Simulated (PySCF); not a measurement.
**NMR shielding calculation of CH$_{5}$GaS**

CH$_{5}$GaS, SMILES C[S][GaH2], computed with GIAO PBE0/pcSseg-1 NMR shielding, non-relativistic, IEF-PCM dimethylsulfoxide (PySCF 2.14.0).

The geometry comes from this level: GFN2-xTB. It belongs to a series of runs on one base structure; here: solvent dimethylsulfoxide; PBE0/pcSseg-1; damp 0.2; conv 1e-08. Figures and captions count atoms from 1; the log counts them from 0 in places.

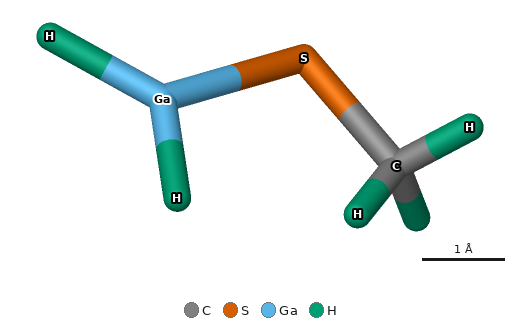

The structure (stick view, seen at a tilt). Sticks mark near contacts. Bond lengths as drawn: C–H 1.09 to 1.10 Å, C–S 1.84 Å, Ga–H 1.57 to 1.58 Å and Ga–S 2.22 Å.

## Input file
```
{"job": {"kind": "nmr", "xc": "PBE0", "basis": "pcSseg-1", "solvent": "dimethylsulfoxide", "pop": true, "scf": {"damp": 0.2, "conv": 1e-08}}, "charge": 0, "multiplicity": 1}
C     -1.359492    -0.086571    -0.140116
S     -0.083394    -1.353063     0.252502
Ga     1.690495    -0.021426     0.192144
H     -0.898828     0.900171    -0.254871
H     -2.077607    -0.071208     0.673751
H     -1.851490    -0.379597    -1.062500
H      3.170905    -0.486546     0.430699
H      1.418468     1.507650    -0.116176
```

The first line tells a small driver script what to run in PySCF; the rest is the geometry in Å.

Launch command:
```bash
OMP_NUM_THREADS=1 python <driver script> task.json out
```

## The program's output
```
final grid: 63104 points
cycle   1  E = -2363.4305030569  dE = -5.356e-01  |g| = 9.658e-01  |ddm| = 2.566e+00
cycle   2  E = -2363.3804804850  dE =  5.002e-02  |g| = 1.134e+00  |ddm| = 1.065e+00
cycle   3  E = -2363.5061515865  dE = -1.257e-01  |g| = 6.919e-02  |ddm| = 6.702e-01
cycle   4  E = -2363.5067792788  dE = -6.277e-04  |g| = 1.317e-02  |ddm| = 6.105e-02
cycle   5  E = -2363.5068213552  dE = -4.208e-05  |g| = 3.422e-03  |ddm| = 1.729e-02
cycle   6  E = -2363.5068242990  dE = -2.944e-06  |g| = 7.301e-04  |ddm| = 4.761e-03
cycle   7  E = -2363.5068244340  dE = -1.350e-07  |g| = 2.130e-04  |ddm| = 9.340e-04
cycle   8  E = -2363.5068244461  dE = -1.210e-08  |g| = 6.888e-05  |ddm| = 2.301e-04
cycle   9  E = -2363.5068244474  dE = -1.311e-09  |g| = 8.970e-06  |ddm| = 7.999e-05
converged SCF energy = -2363.5068244474

GIAO shielding tensors (ppm)
atom      isotropic    diamagn.    paramagn.     s11        s22        s33       span
  0 C      164.467     251.079     -86.612    141.235    160.719    191.446     50.211
  1 S      562.833    1057.869    -495.036    366.984    647.569    673.946    306.963
  2 Ga    1190.917    2637.321   -1446.405   1075.373   1228.623   1268.754    193.381
  3 H       28.851      30.664      -1.813     22.889     28.887     34.777     11.888
  4 H       28.852      29.622      -0.770     23.165     26.296     37.095     13.930
  5 H       28.836      29.650      -0.813     23.159     26.283     37.066     13.907
  6 H       25.306      27.337      -2.031     19.529     20.486     35.904     16.374
  7 H       25.336      28.037      -2.700     20.835     20.846     34.328     13.493
```

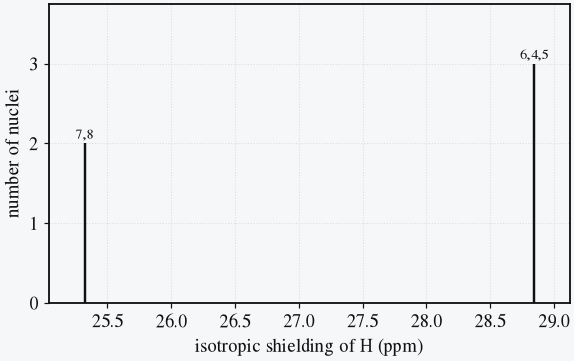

Isotropic shieldings of the hydrogen nuclei in this fixed geometry, labelled by atom number; shielding grows to the right, so chemical shift grows to the left. The least shielded is H7 (25.3 ppm), the most shielded H5 (28.9 ppm).

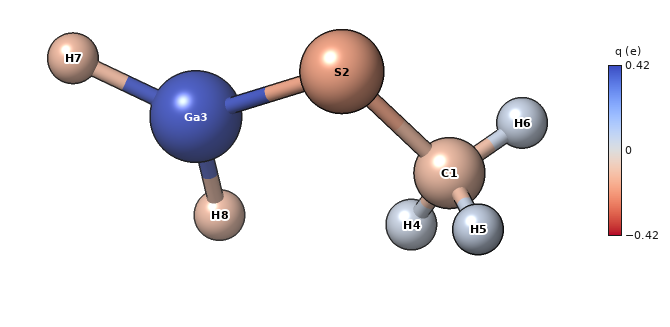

Hirshfeld charges, as the colour of each atom (ball-and-stick view, seen at a tilt; atoms are numbered from 1 in the order of the input). By element: C −0.11, S −0.18, Ga +0.40 and H −0.13 to +0.05 e.

## Results in brief

- outcome: converged
- total energy: −2363.506824 hartree
- HOMO: −7.17 eV
- LUMO: −1.10 eV
- dipole moment: 1.93 D
- isotropic shielding, C: 164.5 ppm
- isotropic shielding, S: 562.8 ppm
- isotropic shielding, Ga: 1190.9 ppm
- isotropic shielding, H: 25.3 to 28.9 ppm
- hardware: 1 CPU thread, shared host
- wall time: 23 s
- peak memory: 0.62 GiB

## Remarks

Settings chosen away from the usual ones: solvent dimethylsulfoxide; PBE0/pcSseg-1; damp 0.2; conv 1e-08. Spin–orbit coupling is left out, which matters for the heavy atoms.
